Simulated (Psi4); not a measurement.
# C2H6O2 (ethylene glycol): B3LYP/6-31G(d) (spherical functions)

Aim: the vertical singlet–triplet gap of C2H6O2 (ethylene glycol) at B3LYP/6-31G* (spherical functions), from 2 runs. 

The calculation is run with Psi4 1.11.

**1. The molecule**

C2H6O2: 10 atoms, total charge 0, spin state singlet. As SMILES, `OCCO`. The coordinates come from a PBE0-D4/def2-TZVP relaxation. This is one conformer, not always the lowest.

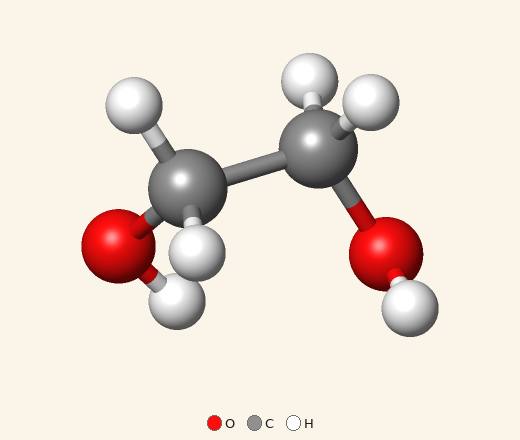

Viewed from a chosen angle; oxygen red, carbon grey, hydrogen white.

**2. A single-point energy at B3LYP/6-31G(d) (spherical functions)**

Contents of calc.py:

```python
import psi4

psi4.set_memory('2200 MB')
psi4.set_num_threads(1)
psi4.set_output_file('psi4.out', False)

m = psi4.geometry("""
0 1
O      3.01362184     0.90241981    -0.67756130
C      0.88308792     1.07238178     0.89737424
C     -0.88233202    -1.13653798     0.49692238
O     -1.62709199    -1.30591414    -2.07183903
H      2.40407178     0.35751729    -2.30548477
H     -0.14898601     2.85256048     0.56516039
H      1.55144625     1.10282527     2.85280615
H     -2.52174503    -0.99824783     1.75999643
H      0.10467193    -2.90193903     0.90939290
H     -2.77674467     0.05491544    -2.42674849
units au
symmetry c1
""")

psi4.set_options({
    'basis': '6-31G*',
    'puream': True,
    'e_convergence': 1e-09,
    'd_convergence': 1e-08,
    'scf_type': 'pk',
    'dft_radial_points': 99,
    'dft_spherical_points': 590,
})

e, wfn = psi4.energy("b3lyp", molecule=m, return_wfn=True)
print(f'b3lyp energy: {e:.10f} Eh')
```

Command:

```
python calc.py
```

psi4.out:

```text
[...]
  Running in c1 symmetry.
[...]
  Nuclear repulsion =  133.970475395164755
[...]
  Multiplicity = 1
[...]
  Nalpha       = 17
  Nbeta        = 17
[...]
    Number of basis functions: 68
[...]
   @RKS iter   1:  -229.96994008876811   -2.51960e-01   1.14396e-02 ADIIS/DIIS
[...]
   @RKS iter  11:  -230.23647124583940   -2.55795e-13   8.28364e-09 DIIS
[...]
    Orbital Energies [Eh]
    ---------------------
    Doubly Occupied:
       1A    -19.151565     2A    -19.128043     3A    -10.227570
       4A    -10.221309     5A     -1.039489     6A     -1.008730
       7A     -0.738690     8A     -0.629601     9A     -0.522500
      10A     -0.497380    11A     -0.463964    12A     -0.439174
      13A     -0.400006    14A     -0.342843    15A     -0.332776
      16A     -0.290234    17A     -0.258302
[...]
  @RKS Final Energy:  -230.23647124583940
   => Energetics <=
    Nuclear Repulsion Energy =            133.9704753951647547
    One-Electron Energy =                -579.3968455010779053
    Two-Electron Energy =                 239.7403443758681476
    DFT Exchange-Correlation Energy =     -24.5504455157943582
    Empirical Dispersion Energy =           0.0000000000000000
    VV10 Nonlocal Energy =                  0.0000000000000000
    Total Energy =                       -230.2364712458393967
[...]
 Multipole Moments:
 ------------------------------------------------------------------------------------
     Multipole            Electronic (a.u.)      Nuclear  (a.u.)        Total (a.u.)
 ------------------------------------------------------------------------------------
 L = 1.  Multiply by 2.5417464519 to convert [e a0] to [Debye]
 Dipole X            :          0.8262462           -1.6838191           -0.8575729
 Dipole Y            :         -0.2954281            0.5554959            0.2600678
 Dipole Z            :         -1.7527361            1.9090710            0.1563349
 Magnitude           :                                                    0.9096742
[...]
```

Standard output:

```text
b3lyp energy: -230.2364712458 Eh
```

Wall time 18 s (1 thread of Intel Xeon Platinum 8259CL at 2.50GHz (Skylake/Cascade Lake), shared host); peak memory 1.3 GiB.

**3. The triplet at the same level**

Contents of c2h6o2.inp:

```
memory 2200 mb

molecule {
  0 3
  O      1.594740     0.477540    -0.358550
  C      0.467310     0.567480     0.474870
  C     -0.466910    -0.601430     0.262960
  O     -0.861020    -0.691060    -1.096370
  H      1.272180     0.189190    -1.220010
  H     -0.078840     1.509510     0.299070
  H      0.820990     0.583590     1.509640
  H     -1.334450    -0.528250     0.931350
  H      0.055390    -1.535640     0.481230
  H     -1.469390     0.029060    -1.284180
  symmetry c1
}

set globals {
  reference uks
  puream true
  e_convergence 1e-09
  d_convergence 1e-08
  scf_type pk
  dft_radial_points 99
  dft_spherical_points 590
  maxiter 100
}

e_tot, wfn = energy('b3lyp/6-31G*', return_wfn=True)
oeprop(wfn, 'MAYER_INDICES', 'MULLIKEN_CHARGES', 'DIPOLE', title='B3LYP')
print_variables()
```

Command:

```
psi4 -n 1 c2h6o2.inp c2h6o2.out
```

c2h6o2.out, cut to the lines that bear on the results:

```text
[...]
  Running in c1 symmetry.
[...]
  Nuclear repulsion =  133.970475283770668
[...]
  Multiplicity = 3
[...]
  Nalpha       = 18
  Nbeta        = 16
[...]
    Number of basis functions: 68
[...]
   @UKS iter   1:  -229.69138579183604    2.65947e-02   1.05228e-02 ADIIS/DIIS
[...]
   @UKS iter  19:  -229.96468814798186   -6.53699e-13   4.32738e-09 DIIS
[...]
   @S^2 Observed:                2.004496540E+00
[...]
  @UKS Final Energy:  -229.96468814798186
   => Energetics <=
    Nuclear Repulsion Energy =            133.9704752837706678
    One-Electron Energy =                -577.6705109556314710
    Two-Electron Energy =                 238.1870324251116813
    DFT Exchange-Correlation Energy =     -24.4516849012327278
    Empirical Dispersion Energy =           0.0000000000000000
    VV10 Nonlocal Energy =                  0.0000000000000000
    Total Energy =                       -229.9646881479818603
  UHF NO Occupations:
  HONO-2 :   16  A 1.9985877
  HONO-1 :   17  A 1.0000000
[...]
 Multipole Moments:
 ------------------------------------------------------------------------------------
     Multipole            Electronic (a.u.)      Nuclear  (a.u.)        Total (a.u.)
 ------------------------------------------------------------------------------------
 L = 1.  Multiply by 2.5417464519 to convert [e a0] to [Debye]
 Dipole X            :          1.7584185           -1.6838191            0.0745994
 Dipole Y            :         -0.6633728            0.5554959           -0.1078769
 Dipole Z            :         -1.1101761            1.9090710            0.7988949
 Magnitude           :                                                    0.8095898
[...]
  Mulliken Charges: (a.u.)
   Center  Symbol    Alpha    Beta     Spin     Total
       1     O     4.35673  4.10908  0.24765 -0.46581
       2     C     3.06609  2.95637  0.10972 -0.02245
       3     C     3.16944  2.98487  0.18457 -0.15431
       4     O     4.34295  3.86205  0.48090 -0.20500
       5     H     0.43907  0.27257  0.16650  0.28836
       6     H     0.45795  0.38983  0.06812  0.15222
       7     H     0.43647  0.41308  0.02338  0.15045
       8     H     0.48322  0.36595  0.11728  0.15083
       9     H     0.41655  0.40851  0.00804  0.17494
      10     H     0.83152  0.23770  0.59383 -0.06922
[...]
```

It took 47 s on 1 thread of Intel Xeon Platinum 8259CL at 2.50GHz (Skylake/Cascade Lake), shared host; peak memory 1.3 GiB.

**4. What came out**

At B3LYP/6-31G* (spherical functions):

```
                                        quantity          value
                           singlet: total energy  -230.23647 Eh
                          singlet: dipole moment         2.31 D
                            singlet: HOMO energy       -7.03 eV
                            singlet: LUMO energy        1.68 eV
                          singlet: HOMO–LUMO gap        8.71 eV
                           triplet: total energy  -229.96469 Eh
                          triplet: dipole moment         2.06 D
     triplet: HOMO energy (highest over α and β)       -0.30 eV
                                   triplet: ⟨S²⟩          2.004
vertical energy of the triplet above the singlet       7.396 eV
```

What this shows: At this shape the triplet lies 7.40 eV (714 kJ/mol) above the singlet.
